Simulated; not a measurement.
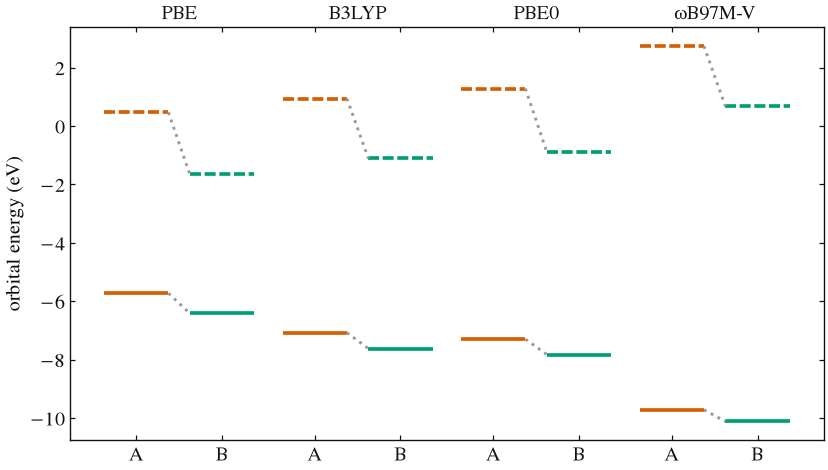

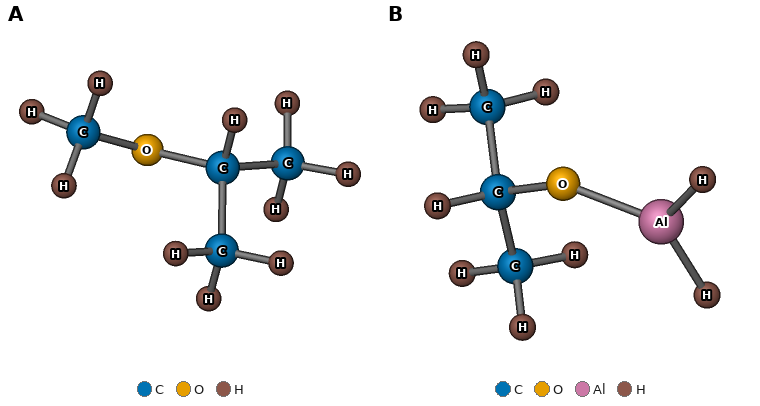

One change: A, C₄H₁₀O (SMILES COC(C)C), becomes B, C₃H₉AlO (SMILES CC(C)[O][AlH2]). CH₃ on O is replaced by AlH₂. HOMO (solid) and LUMO (dashed) computed in def2-TZVPP at PBE0-D4/def2-TZVP geometries, both minima by their frequencies, gas phase. Empty levels above zero depend strongly on the basis.

Question: What does the change do to HOMO and LUMO?

Answer: PBE: the HOMO falls by 0.69 eV, the LUMO falls by 2.13 eV, and the separation goes from 6.20 to 4.76 eV. B3LYP: the HOMO falls by 0.55 eV, the LUMO falls by 2.05 eV, and the separation goes from 8.02 to 6.51 eV. PBE0: the HOMO falls by 0.52 eV, the LUMO falls by 2.18 eV, and the separation goes from 8.58 to 6.93 eV. ωB97M-V: the HOMO falls by 0.40 eV, the LUMO falls by 2.06 eV, and the separation goes from 12.45 to 10.79 eV.

Question: Do the functionals agree on the effect?

Answer: They agree on the direction for both levels; the HOMO shift lies between −0.69 and −0.40 eV and the LUMO shift between −2.18 and −2.05 eV, while the separations themselves differ by up to 6.3 eV between functionals.

Known limits of this run: one conformer of each flexible molecule.
